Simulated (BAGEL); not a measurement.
# CH6BNO (SMILES CB(N)O): HF/STO-3G (density fitting with qzvpp-jkfit)

Aim: the vertical singlet–triplet gap of CH6BNO at HF/STO-3G (density fitting with qzvpp-jkfit), from 2 runs. 

Program for the calculation: BAGEL 1.2.2.

## 1. Starting point

CH6BNO: 10 atoms, total charge 0, spin state singlet. SMILES: `CB(N)O`. The shape is that of a GFN2-xTB optimisation. This is one conformer, not always the lowest.

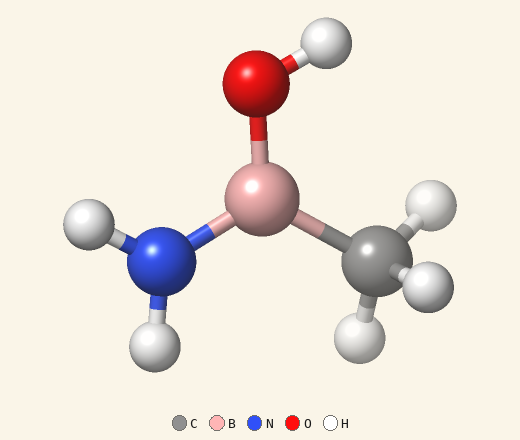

Viewed from a chosen angle; carbon grey, boron pink, nitrogen blue, oxygen red, hydrogen white.

## 2. A single-point energy at HF/STO-3G (density fitting with qzvpp-jkfit)

Contents of input.json:

```json
{ "bagel" : [

{
  "title" : "molecule",
  "basis" : "sto-3g",
  "df_basis" : "qzvpp-jkfit",
  "angstrom" : true,
  "geometry" : [
    { "atom" : "C", "xyz" : [      -0.979100,       0.707990,      -0.136450 ] },
    { "atom" : "B", "xyz" : [       0.390180,      -0.117060,      -0.092090 ] },
    { "atom" : "N", "xyz" : [       0.570820,      -1.144190,       0.837850 ] },
    { "atom" : "O", "xyz" : [       1.426270,       0.115790,      -0.950900 ] },
    { "atom" : "H", "xyz" : [      -1.678000,       0.246470,      -0.832310 ] },
    { "atom" : "H", "xyz" : [      -1.469550,       0.741440,       0.832210 ] },
    { "atom" : "H", "xyz" : [      -0.832440,       1.734590,      -0.467700 ] },
    { "atom" : "H", "xyz" : [       1.414230,      -1.688140,       0.869900 ] },
    { "atom" : "H", "xyz" : [      -0.114250,      -1.416110,       1.517640 ] },
    { "atom" : "H", "xyz" : [       1.271840,       0.819230,      -1.578170 ] }
  ]
},

{ "title" : "hf" },

{ "title" : "print", "file" : "orbitals.molden", "orbitals" : true }

]}
```

The run is started by

```
$ BAGEL_NUM_THREADS=1 BAGEL input.json > input.out
```

The program printed:

```text
* using 1 threads per process

  ===============================================================
  ===============================================================

  *** Geometry ***

  { "atom" : "C", "xyz" : [     -1.850231,      1.337907,     -0.257853 ] },
  { "atom" : "B", "xyz" : [      0.737333,     -0.221211,     -0.174025 ] },
  { "atom" : "N", "xyz" : [      1.078693,     -2.162206,      1.583307 ] },
  { "atom" : "O", "xyz" : [      2.695260,      0.218811,     -1.796941 ] },
  { "atom" : "H", "xyz" : [     -3.170960,      0.465761,     -1.572838 ] },
  { "atom" : "H", "xyz" : [     -2.777047,      1.401119,      1.572649 ] },
  { "atom" : "H", "xyz" : [     -1.573084,      3.277900,     -0.883825 ] },
  { "atom" : "H", "xyz" : [      2.672507,     -3.190122,      1.643873 ] },
  { "atom" : "H", "xyz" : [     -0.215901,     -2.676060,      2.867924 ] },
  { "atom" : "H", "xyz" : [      2.403429,      1.548120,     -2.982309 ] },

  Number of auxiliary basis functions:      412

  Since a DF basis is specified, we compute 2- and 3-index integrals:
    o Being stored without compression. Storage requirement is 0.002 GB

  Number of basis functions:       26
  Number of electrons      :       32

    * METHOD: MOLECULE                             0.12

  *** RHF ***

  === Nuclear Repulsion ===
   115.4323034531

      * DIIS with orbital gradients will be used.

  === RHF iteration (sto-3g) ===
      0       -192.89629391          0.01608701           0.01
      1       -192.95147903          0.00427961           0.01
      2       -192.95513233          0.00088126           0.01
      3       -192.95536527          0.00008754           0.01
      4       -192.95536782          0.00002512           0.01
      5       -192.95536802          0.00000728           0.01
      6       -192.95536804          0.00000132           0.01
      7       -192.95536804          0.00000036           0.01
      8       -192.95536804          0.00000008           0.01
      9       -192.95536804          0.00000002           0.01
     10       -192.95536804          0.00000000           0.01
    * SCF iteration converged.

    * Permanent dipole moment:
           (    0.189904,    -0.012817,    -0.065103) a.u.

    * METHOD: HF                                   0.19

    * METHOD: PRINT                                0.00

  ===============================================================
```

Wall time 0.48 s (1 thread of Arm Neoverse V2, shared host).

## 3. The triplet at the same level

Contents of input.json:

```json
{ "bagel" : [

{
  "title" : "molecule",
  "basis" : "sto-3g",
  "df_basis" : "qzvpp-jkfit",
  "angstrom" : "true",
  "geometry" : [
    { "atom" : "C", "xyz" : [   -0.979100,    0.707990,   -0.136450 ] },
    { "atom" : "B", "xyz" : [    0.390180,   -0.117060,   -0.092090 ] },
    { "atom" : "N", "xyz" : [    0.570820,   -1.144190,    0.837850 ] },
    { "atom" : "O", "xyz" : [    1.426270,    0.115790,   -0.950900 ] },
    { "atom" : "H", "xyz" : [   -1.678000,    0.246470,   -0.832310 ] },
    { "atom" : "H", "xyz" : [   -1.469550,    0.741440,    0.832210 ] },
    { "atom" : "H", "xyz" : [   -0.832440,    1.734590,   -0.467700 ] },
    { "atom" : "H", "xyz" : [    1.414230,   -1.688140,    0.869900 ] },
    { "atom" : "H", "xyz" : [   -0.114250,   -1.416110,    1.517640 ] },
    { "atom" : "H", "xyz" : [    1.271840,    0.819230,   -1.578170 ] }
  ]
},
{ "title" : "uhf", "charge" : 0, "nopen" : 2 },
{ "title" : "print", "file" : "orbitals.molden", "orbitals" : "true" }

]}
```

The run is started by

```
$ BAGEL_NUM_THREADS=1 BAGEL input.json > input.out
```

The program printed:

```text
* using 1 threads per process

  ===============================================================
  ===============================================================

  *** Geometry ***

  { "atom" : "C", "xyz" : [     -1.850231,      1.337907,     -0.257853 ] },
  { "atom" : "B", "xyz" : [      0.737333,     -0.221211,     -0.174025 ] },
  { "atom" : "N", "xyz" : [      1.078693,     -2.162206,      1.583307 ] },
  { "atom" : "O", "xyz" : [      2.695260,      0.218811,     -1.796941 ] },
  { "atom" : "H", "xyz" : [     -3.170960,      0.465761,     -1.572838 ] },
  { "atom" : "H", "xyz" : [     -2.777047,      1.401119,      1.572649 ] },
  { "atom" : "H", "xyz" : [     -1.573084,      3.277900,     -0.883825 ] },
  { "atom" : "H", "xyz" : [      2.672507,     -3.190122,      1.643873 ] },
  { "atom" : "H", "xyz" : [     -0.215901,     -2.676060,      2.867924 ] },
  { "atom" : "H", "xyz" : [      2.403429,      1.548120,     -2.982309 ] },

  Number of auxiliary basis functions:      412

  Since a DF basis is specified, we compute 2- and 3-index integrals:
    o Being stored without compression. Storage requirement is 0.002 GB

  Number of basis functions:       26
  Number of electrons      :       32

    * METHOD: MOLECULE                             0.11

  *** Open-shell HF ***

  === Nuclear Repulsion ===
   115.4323034531

      * DIIS with orbital gradients will be used.

  === UHF iteration (sto-3g) ===
      0       -192.59167388          0.03147396           0.02
      1       -192.65883959          0.00871648           0.02
      2       -192.66546592          0.00319125           0.02
      3       -192.66653078          0.00114796           0.02
      4       -192.66711411          0.00076278           0.02
      5       -192.66743595          0.00037433           0.02
      6       -192.66749669          0.00007935           0.02
      7       -192.66750187          0.00002108           0.02
      8       -192.66750285          0.00000439           0.02
      9       -192.66750332          0.00000171           0.02
     10       -192.66750343          0.00000081           0.02
     11       -192.66750346          0.00000039           0.02
     12       -192.66750346          0.00000016           0.02
     13       -192.66750346          0.00000007           0.02
     14       -192.66750346          0.00000003           0.02
     15       -192.66750346          0.00000001           0.02
     16       -192.66750346          0.00000001           0.02
    * SCF iteration converged.

    * S^2 (UHF) is 2.0159

    * Permanent dipole moment:
           (   -0.264913,     1.409973,    -1.265387) a.u.

    * METHOD: UHF                                  0.42

    * METHOD: PRINT                                0.00

  ===============================================================
```

Wall time 0.7 s (1 thread of Arm Neoverse V2, shared host).

## 4. Outcome

At HF/STO-3G (density fitting with qzvpp-jkfit):

```
                                        quantity          value
                           singlet: total energy  -192.95537 Eh
                          singlet: dipole moment         0.51 D
                            singlet: HOMO energy       -8.79 eV
                            singlet: LUMO energy       10.45 eV
                          singlet: HOMO–LUMO gap       19.24 eV
                           triplet: total energy  -192.66750 Eh
                          triplet: dipole moment         4.86 D
                                   triplet: ⟨S²⟩          2.016
vertical energy of the triplet above the singlet       7.833 eV
```

**Reading.** At this shape the triplet lies 7.83 eV (756 kJ/mol) above the singlet. In a minimal basis such a difference can be off by several eV, whatever the method.
